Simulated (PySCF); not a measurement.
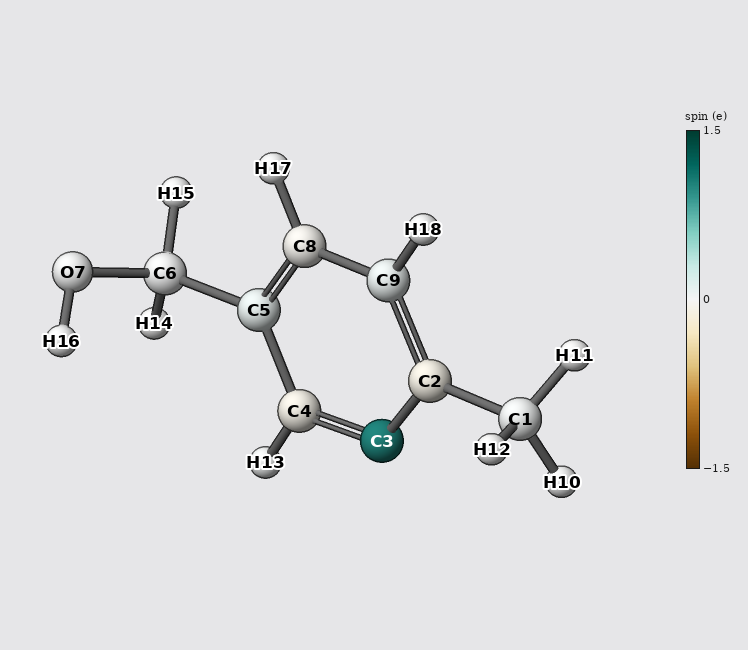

Atoms are coloured by their Mulliken spin populations. The species is neutral and a spin doublet. The computed structure is the end point of a GFN2-xTB optimisation. No frequency run is at hand to confirm it as a minimum. Method: UKS B3LYP, pcH-1 on C H O, non-relativistic (PySCF 2.14.0).

List the Mulliken spin populations.

```
atom  value (e)
  C1       0.02
  C2      −0.08
  C3       1.01
  C4      −0.07
  C5       0.06
  C6       0.01
  O7       0.00
  C8      −0.04
  C9       0.06
 H10       0.00
 H11       0.00
 H12       0.00
 H13       0.02
 H14       0.00
 H15       0.00
 H16       0.00
 H17       0.00
 H18       0.01
```

Mulliken values depend strongly on the basis set.

The PySCF run behind this (18 atoms in its input) took 80 s on one thread of AMD EPYC 7B13, with a peak memory of 1.1 GiB. The host was shared with other jobs, which can slow a run.
